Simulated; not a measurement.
# States across TiAl/KMgF₃/TiAl

The density of states of TiAl/KMgF₃/TiAl, layer by layer along the current (PBE). Dotted lines bound the barrier, the dashed one is the Fermi level; the scale's end colour stands for higher values too. The parts are TiAl L1_0 (001) sqrt2 x sqrt2, KMgF3 perovskite (001) and TiAl L1_0 (001) sqrt2 x sqrt2. To fit on one net, parts of the stack are strained in the plane by up to 1.5 %. The stack stands between vacuum, so its outermost layers are free surfaces.

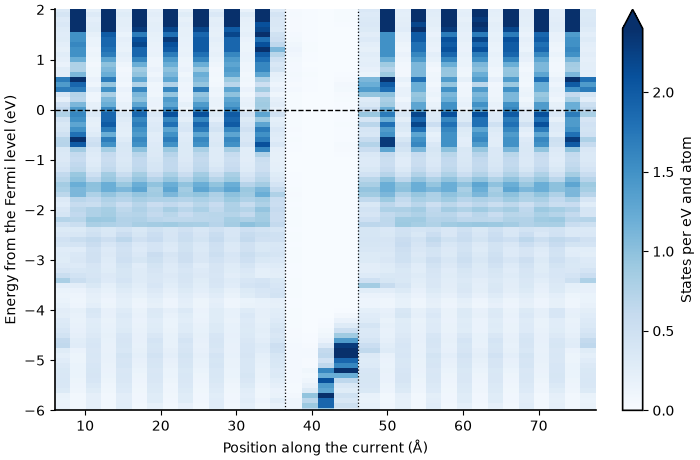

Within 0.15 eV of the Fermi level the layers inside the left electrode have 1.0 to 1.7 (Ti) and about 0.23 (Al) states per eV and atom and those inside the right one about 1.6 (Ti) and about 0.24 (Al); the barrier's first layer has 0.025 (F/Mg), its last one 0.016 (F/K), and those between them about 0.0039 (F/K) and about 0.00044 (F/Mg). States of a metal reach a little way into an insulator beside it; here few of them are left in the middle. Only some of the empty bands were computed, so the map stops below the last of them and may lack states near its top.

Run time: 14 s on 1 × NVIDIA GB200 with 8 threads of Arm Neoverse V2, shared host (SCF, transmission and DOS, PBE, KMgTi14Al16F3, 70 atoms, k-mesh 8×8×1, cutoff 420 eV).
